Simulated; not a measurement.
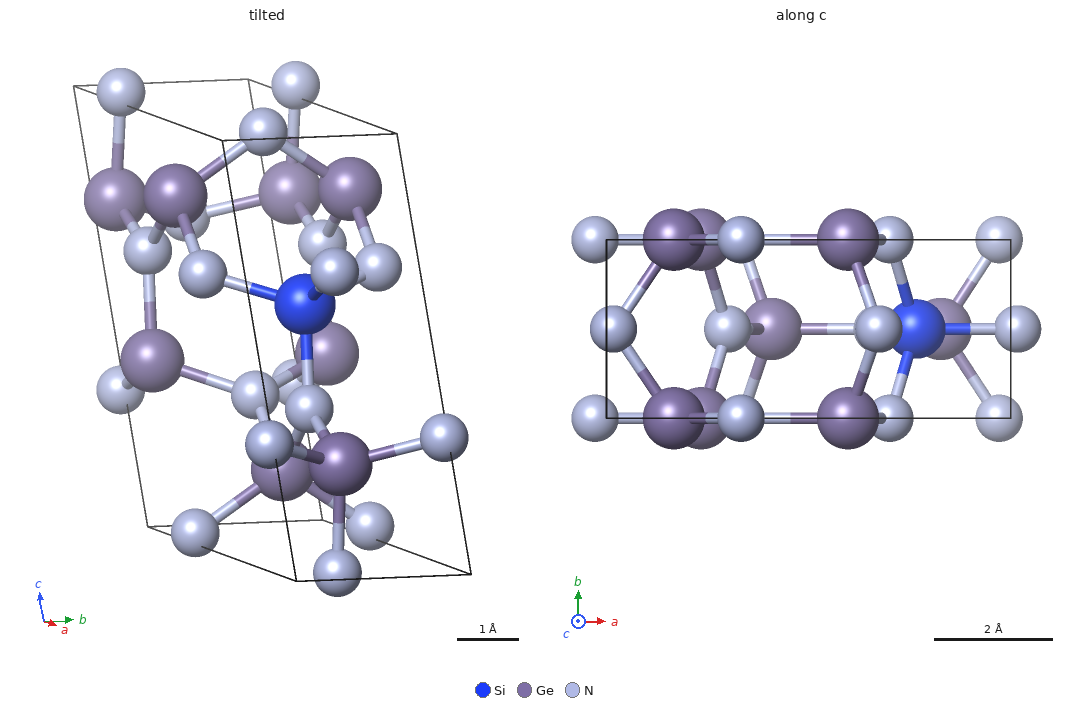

Ball-and-stick representation of a periodic structure, projected slightly off an axis and along the c axis. Atoms at the boundary of the conventional unit cell (the box) are drawn once for each face, edge or corner they touch.

SiGe$_{5}$N$_{8}$, space group Pm (No. 6), a = 7.962 Å, b = 3.050 Å, c = 7.973 Å, α = 90.00°, β = 119.89°, γ = 90.00°. The cell started as a structure type filled with these elements by a generator (whether the compound takes this form wasn't checked). Earlier steps of the study may have refined or changed the cell and positions. A calculation with the program used it as input.

This one geometry was computed with an electronic-structure code (DFT, plane waves, PAW) at five levels of theory: PBE, PBE with spin-orbit coupling, HSE06, r2SCAN and PBE0. It was relaxed beforehand with r2SCAN.

Question: Which level gives the highest pressure at this volume, and what does that say about its equilibrium volume?

Answer: Highest: PBE (6.3 GPa) and PBE with spin-orbit coupling (6.3 GPa), which points to the largest equilibrium volume. Lowest, with the smallest volume: HSE06 (-0.6 GPa) and PBE0 (-0.8 GPa). Levels within 0.5 GPa of each other can't be told apart.

Question: How does the band gap change with the level of theory?

Answer: PBE: a gap of 2.58 eV, direct; PBE with spin-orbit coupling: a gap of 2.58 eV, direct; r2SCAN: a gap of 3.07 eV, direct; HSE06: a gap of 4.10 eV, direct; PBE0: a gap of 4.84 eV, direct.

Question: Collect the results in a table.

Answer:
| level | cutoff (eV) | k-mesh of the run's cell | gap (eV) | pressure (GPa) |
| --- | --- | --- | --- | --- |
| PBE | 420 | 4×8×4 | 2.58 | 6.3 |
| PBE with spin-orbit coupling | 420 | 4×8×4 | 2.58 | 6.3 |
| HSE06 | 420 | 2×6×2 | 4.10 | -0.6 |
| r2SCAN | 500 | 4×8×4 | 3.07 | 0.0 |
| PBE0 | 420 | 2×6×2 | 4.84 | -0.8 |

Gaps are taken on the k-mesh, the band path or extra points of each run.

Cost: 5 timed runs behind this (inputs of 14 atoms) took 13 to 96 s of wall time each (median 19 s), on one NVIDIA H100 GPU, with 2 threads of AMD EPYC 7R13 (Zen 3). Among them: PBE band structure, 13 s; r2SCAN single point, 19 s; HSE06 single point, 94 s; PBE0 single point, 96 s. This isn't a like-for-like benchmark. The hosts were shared, and the program was a development build.
